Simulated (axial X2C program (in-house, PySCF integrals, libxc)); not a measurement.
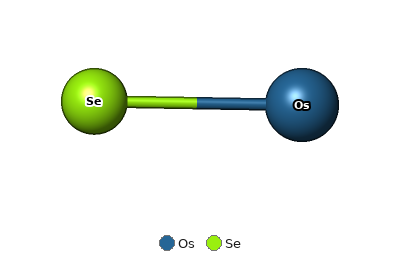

Figure 1. The molecule at the reference distance of 2.196 Å.

Relativistic diatomic calculation, with input and output: OsSe⁺

- system: OsSe⁺, single determinant with M_S = 5/2 and |Λ| = 0.
- method: HF, spin-free X2C-1e, Os dyall-cv3z, Se dyall-cv3z (cores contracted) (axial X2C program (in-house, PySCF integrals, libxc))

Input file:
```
{"zs": [76, 34], "q": 1, "bas": ["dyall-cv3z", "dyall-cv3z"], "levels": ["PBE0", "HF", "BLYP"], "cc": true, "r0": 2.23, "thr": -2.0, "nmax": 90, "npts": 10, "nst": 2, "ntry": 6}
```

The line is the task of a batch: nuclear charges, charge, bases, the levels to run, a first guess of the distance and further settings. This report covers HF without spin-orbit coupling. The log is that of the reference distance 2.196 Å.

Hardware: 1 thread of Arm Neoverse V1, 24 GiB of memory available, shared host.

Launched within a batch (the task file carries these settings):
```bash
python <driver script> task.json out
```

Log:
```
spin-free X2C-1e  HF
basis functions 280  fitting functions 1470  grid points 5802
iter        total energy     max residual
   1     -19678.109278791     1.14e+00
   2     -19678.162431901     1.95e-02
   3     -19678.165428240     1.90e-02
   4     -19678.166713040     3.81e-03
   5     -19678.167363857     2.38e-03
   6     -19678.167711978     2.00e-03
   7     -19678.167942639     1.04e-03
   8     -19678.168045546     3.22e-04
   9     -19678.168072617     2.16e-04
  10     -19678.168087115     1.63e-04
  11     -19678.168099014     1.11e-04
  12     -19678.168103793     6.23e-05
  13     -19678.168105131     2.98e-05
  14     -19678.168105415     7.27e-06
  15     -19678.168105432     2.85e-06
  16     -19678.168105433     1.50e-06
converged
one-electron -28264.95224560  Coulomb 8390.45851238  exact exchange -426.34919599  xc functional 0.00000000  nuclear repulsion 622.67482378
correlated 13  virtual 313  natural virtual 89  E(MP2) -0.331126194  MP2 remainder -0.021795605
iter   CCSD correlation   residual
   1     -0.304297844   1.54e-01
   2     -0.313900559   7.16e-02
   3     -0.318280011   3.36e-02
   4     -0.319074176   1.59e-02
   5     -0.319483435   7.61e-03
   6     -0.319534045   2.73e-03
   7     -0.319531280   9.84e-04
   8     -0.319541312   4.21e-04
   9     -0.319535224   1.86e-04
  10     -0.319537685   7.41e-05
  11     -0.319535932   3.27e-05
  12     -0.319536241   1.54e-05
  13     -0.319536040   6.73e-06
  14     -0.319535976   2.99e-06
  15     -0.319535968   1.16e-06
(T) -0.017091854916605226  T1 0.0502  D1 0.1197  max T2 0.093
```

The points of the curve:

```csv
R (Å),E (hartree),"dipole (D; origin at the first atom, positive when the second is positive)",highest filled (eV),lowest empty (eV)
2.064,−19678.151077,0.15,−15.68,−5.66
2.130,−19678.162584,0.24,−15.81,−5.73
2.196,−19678.168105,0.41,−15.80,−5.77
2.273,−19678.169185,0.73,−15.43,−5.75
2.350,−19678.166562,1.18,−15.15,−5.66
```

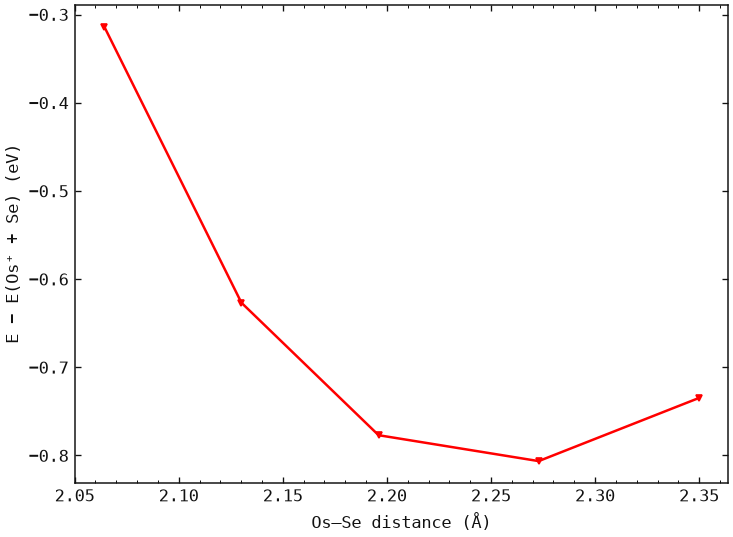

Figure 2. Energy at 5 bond lengths, for one set of occupations held fixed; the line joins the points. A polynomial of degree 3 through 5 points gives rₑ = 2.252 Å, ωₑ = 305.0 cm⁻¹ and Bₑ = 0.05890 cm⁻¹. The minimum lies 0.81 eV below Os⁺ + Se, each computed as one determinant at the same level.

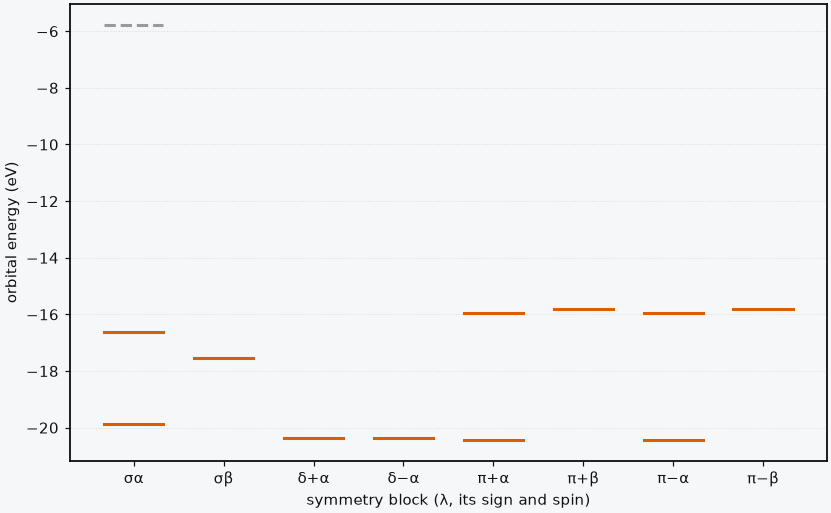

Figure 3. Orbital energies near the frontier at 2.20 Å, filled (solid) and empty (dashed); a label such as π−α means λ = −1 and α spin. The highest filled orbital (π+β; 67 % Os d, 25 % Se p) lies at −15.80 eV, the lowest empty one (σα; 43 % Os p, 30 % Os s) at −5.77 eV.

Key numbers:

| quantity | value |
| --- | --- |
| outcome | converged |
| bond length rₑ | 2.252 Å |
| ωₑ | 305.0 cm⁻¹ |
| energy at the minimum | −19678.16934 hartree |
| depth below the fragments | 0.81 eV |
| largest ⟨S²⟩ along the curve | 8.84 |
| wall time | 5.4 s |

Remarks:

Hartree–Fock lacks correlation, so it usually binds too weakly. Limits: 5 of the 10 points asked for were kept.
